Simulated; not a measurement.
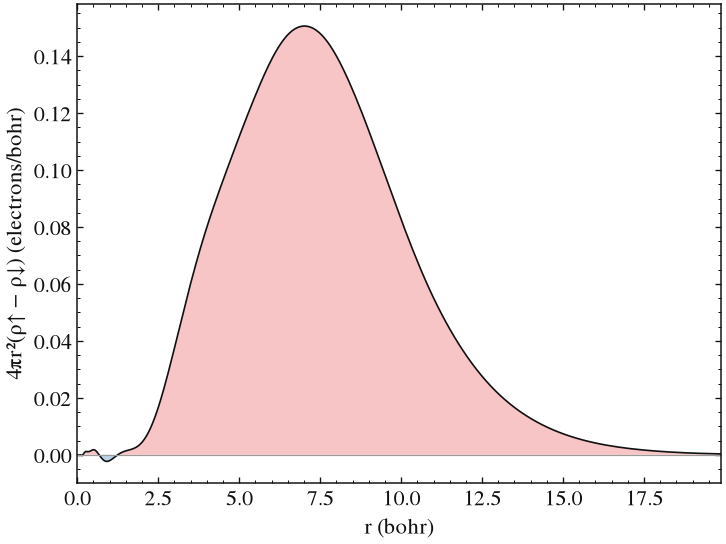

Hf⁺ (Z = 72, 71 electrons) in the configuration [Xe] 4f14 5f1 6s2 (high spin). All numbers are computed, not measured: scalar-relativistic Kohn-Sham, PBEsol, spin-polarised, spherical densities, point nucleus (the in-house radial solver).

```
Z 72
configuration [Xe] 4f14 6s2 5f1
relativity scalar-relativistic
functional pbe_sol,pbe_sol
spin polarised
nucleus point
c 137.035999084
```

The plot shows the radial spin density.

Question: What does the plot show?

Answer: The curve integrates to 1 unpaired electron, held by 5f (+1). Its largest value, 0.151 electrons/bohr, lies near r = 7.0 bohr. Regions of the opposite sign are negligible.

Time and hardware: the run behind this needed 0.45 s of wall time on one thread (processor not recorded).
